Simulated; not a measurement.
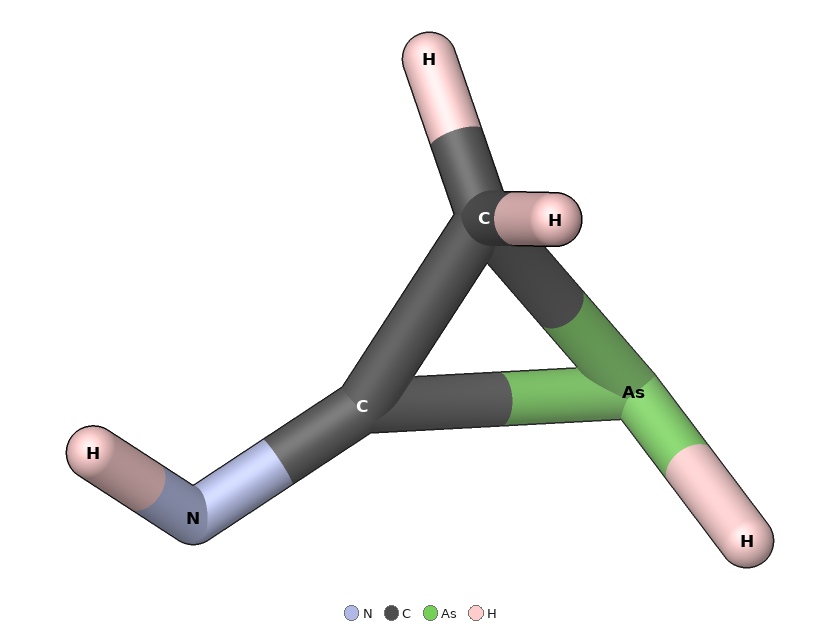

Starting geometry of the run.

Input:

```yaml
crystal:
  periodic: [false, false, false]
  atoms:
    - {symbol: N, position_ang: [-1.307821, 0.831972, -0.938320]}
    - {symbol: C, position_ang: [-0.415982, 0.110485, -0.447741]}
    - {symbol: C, position_ang: [0.865249, 0.061216, 0.231451]}
    - {symbol: As, position_ang: [0.053078, -1.766349, -0.133992]}
    - {symbol: H, position_ang: [-1.066161, 1.824176, -0.847763]}
    - {symbol: H, position_ang: [0.926246, 0.397016, 1.261540]}
    - {symbol: H, position_ang: [1.754483, 0.252315, -0.363044]}
    - {symbol: H, position_ang: [-0.716892, -1.767830, 1.182070]}
basis:
  gaussian: {orbitals: "6-31G*"}
hamiltonian: {xc: {name: revPBE}}
md: {timestep: 1 fs, n_steps: 30, ensemble: nve, temperature: 500, initial_velocities: maxwell_boltzmann, seed: 335}
```

It was started with:

```sh
dft run in.yaml --threads 2 --pin off --events-out ev --progress --plain --max-ram 4352MiB
```

Result (its end):

```
mean field -64455.00429328 eV, -2368.6777186068 hartree, gradient 1.3e-5 eV, S^2 0.000000; 1 other end points of the search recorded, 0 dependent functions left out
the calculation of the forces begins
reference -64455.00432676 eV, -2368.6777198374 hartree; 28, 28 occupied and 60, 60 virtual orbitals, 1053 factors
md step    30: t =    30.00 fs  T =   360.0 K  F+E_penalty+E_count = -64455.00429328 eV  E_kin = 0.279191 eV  conserved = -64454.72510267 eV  (51 SCF iters)
Total energy: -64455.00432676 eV, -2368.6777198374 hartree
Atom 0 at    -1.319621     0.831522    -0.973591 Å, force    -0.155298    -0.155036     0.263933 eV/Å
Atom 1 at    -0.387437     0.188226    -0.402698 Å, force    -1.162461    -0.278150    -0.507465 eV/Å
Atom 2 at     0.886892     0.117059     0.243012 Å, force     0.599568    -0.797598    -2.588144 eV/Å
Atom 3 at     0.046787    -1.788236    -0.137185 Å, force     0.081235     0.262477     0.392309 eV/Å
Atom 4 at    -1.204903     1.857199    -0.878882 Å, force     0.280596     0.187537    -0.091860 eV/Å
Atom 5 at     0.988686     0.360266     1.230602 Å, force     0.241502     0.737902     3.018215 eV/Å
Atom 6 at     1.770072     0.364606    -0.369541 Å, force    -0.065123    -0.109948     0.039246 eV/Å
Atom 7 at    -0.622663    -1.835121     1.303638 Å, force     0.179981     0.152816    -0.526233 eV/Å
Dipole moment:     0.336325     0.343228     0.252334 e Å
```

The calculation finished and met its thresholds.

Time and hardware: the run behind this (8 atoms in its input) took 49 s on 2 threads of Arm Neoverse V1. The host was shared, and the program was a development build.
